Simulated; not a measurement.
```xyz
9

Ga    0.0165   -0.0985    0.2112
N     0.0577   -0.0399    2.1052
H    -0.7802    0.3132    2.5676
H     0.8569    0.4511    2.5070
Cl    1.8697    0.5840   -0.7241
H    -1.3145   -0.1053   -0.6062
O     0.4019   -2.1771    0.6233
H    -0.3065   -2.8125    0.4431
H     0.3073   -1.8813    1.5698
```

Computed with an electronic-structure code, RKS B3LYP/def2-SVP.

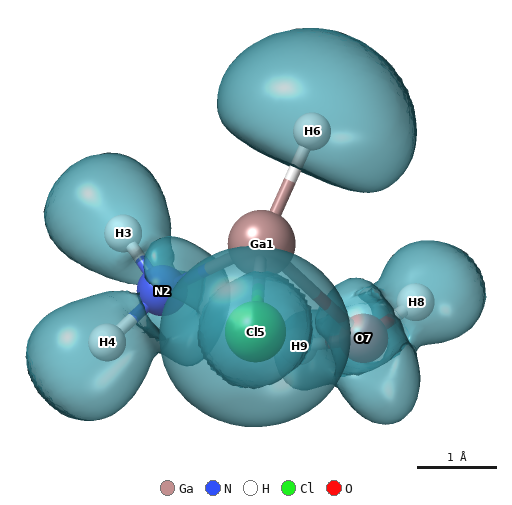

ClGaH₅NO. Isosurface of the electron localisation function at 0.8 (cyan), seen from one side. Core shells and regions of very low density are left out.

Identify the bonds, lone pairs and shells in this picture.

Answer. The surface consists of one region around a hydrogen nucleus, one region wrapped around Cl (its valence shell), one joined region spread over several atoms (H, N), in which their bonds and any lone pairs are merged and one joined region spread over several atoms (H, O), in which their bonds and any lone pairs are merged.

Values along some short contacts:
Ga–N (1.90 Å): the ELF peaks at about 0.90 in the valence shell of N, 0.6 Å from its nucleus, and is about 0.40 at the midpoint. Ga–O (2.15 Å): the ELF peaks at about 0.90 in the valence shell of O, 0.6 Å from its nucleus, and is about 0.15 at the midpoint.

Run time: the B3LYP/def2-SVP relaxation behind this (9 atoms in its input) took 31 s on 2 threads of Arm Neoverse V1, with a peak memory of 0.23 GiB. The command was `dft run input.yaml --threads 2 --pin off --max-ram 3072MiB --backend cpu --events-out ev --progress --plain --runs-dir out`. The host was shared, and the program was a development build.
